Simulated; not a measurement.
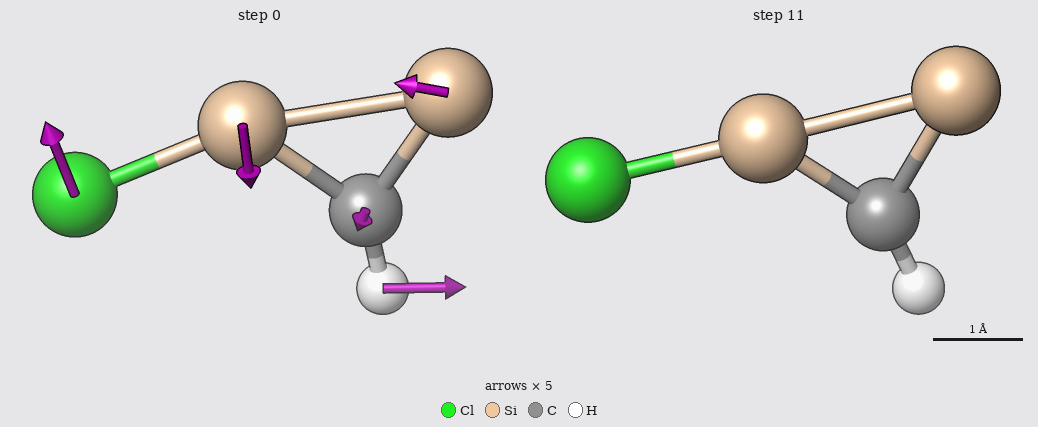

The structure of CHClSi2 before (left) and after (right) a relaxation, at one scale. The purple arrows give the displacements, 5 times their true length.

A ball-and-stick model, seen at a tilt.

Level of theory: RKS PBE0-D4/def2-TZVP.

Input file:
```yaml
crystal:
  periodic: [false, false, false]
  atoms:
    - {symbol: Cl, position_ang: [-1.943180, -1.488920, 0.800850]}
    - {symbol: Si, position_ang: [-0.985790, -0.020190, -0.328000]}
    - {symbol: Si, position_ang: [0.593370, 1.461740, -1.245680]}
    - {symbol: C, position_ang: [0.782270, 0.216900, 0.060790]}
    - {symbol: H, position_ang: [1.553330, -0.169540, 0.712040]}
basis:
  gaussian: {orbitals: def2-TZVP}
hamiltonian: {xc: pbe0, dispersion: d4}
relax: {f_tol: 0.005, max_steps: 200}
```

Launched with:
```bash
dft run in.yaml --threads 2 --pin off --events-out ev --progress --plain --max-ram 4352MiB
```

Summarise the run.

Cl1 moves most after the best rigid fit: 0.21 Å. Largest moves by element: Cl 0.21 Å, H 0.19 Å, Si 0.17 Å, C 0.06 Å. Among the contacts that change: Si2–C4 1.826 → 1.724 Å, Si2–Si3 2.352 → 2.255 Å, Cl1–Si2 2.085 → 2.042 Å, Si3–C4 1.814 → 1.842 Å. Bond angles that change, for instance: Cl1–Si2–Si3 164.4° → 179.4°, Cl1–Si2–C4 114.9° → 127.5°, Si2–C4–H5 140.6° → 150.0°. The energy falls by 0.147 eV in 8 accepted moves (11 points after the start). Largest force component: 1.7 eV/Å at the start, 0.0002 eV/Å at the end. The line search rejected the trial steps at points 2, 6, 10 of the run, counted from 0.

Time and hardware: the PBE0-D4/def2-TZVP relaxation behind this (5 atoms in its input) needed 38 s on 2 threads of Arm Neoverse V1. The host was shared, and the program was a development build.
